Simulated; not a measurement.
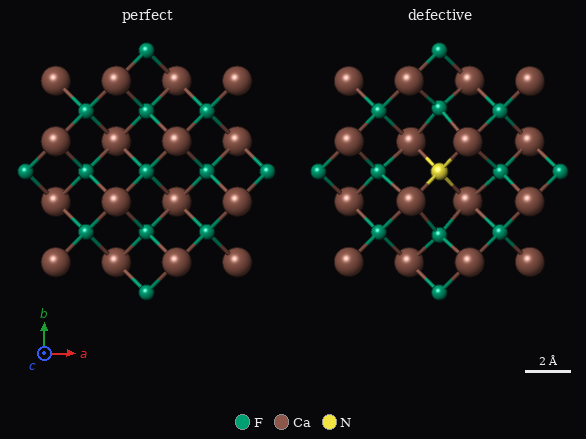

Left: perfect CaF2. Right: the same region with one point defect, after relaxing the atoms in a supercell of 96 sites. Style: ball-and-stick. Shown: the atoms within 6.0 Å of one point, in a slice 5.0 Å thick across the line of sight, along the c axis.

Level of theory: DFT, PBEsol, PAW, plane waves. (plane-wave cutoff 420 eV; k-point mesh 1 × 1 × 1; mesh shifted by (0.25, 0.25, 0.25); collinear spin) Fermi-Dirac smearing of 0.01 eV. A uniform background neutralises the charged cell. The axes drawn are those of the host's conventional cell.

Question: What kind of defect was made?

Answer: A fluorine atom is replaced by nitrogen.

The charge state of the cell is −1.

Question: What does the relaxation do around it?

Answer: In the host the F atom has 4 Ca at 2.35 Å, 6 F at 2.71 Å; the N atom ends with 4 Ca at 2.27 Å. Of the host's atoms, a fluorine atom moves furthest from its site, by 0.14 Å. The cell's net moment is 1.00 μB.

Limits of the set-up: the cell is charged, on a uniform background, and energies carry no finite-size correction.

The PBEsol relaxation behind this (96 atoms in its input) needed 20 s of wall time on one NVIDIA GB300 GPU, with 8 threads of Arm Neoverse V2. Launch command: `dft run in.yaml --threads 8 --pin off --max-ram 118750MiB --runs-dir r --events-out ev --progress --plain --backend cuda --devices 0,`. The machine was shared, and the program was a development build.
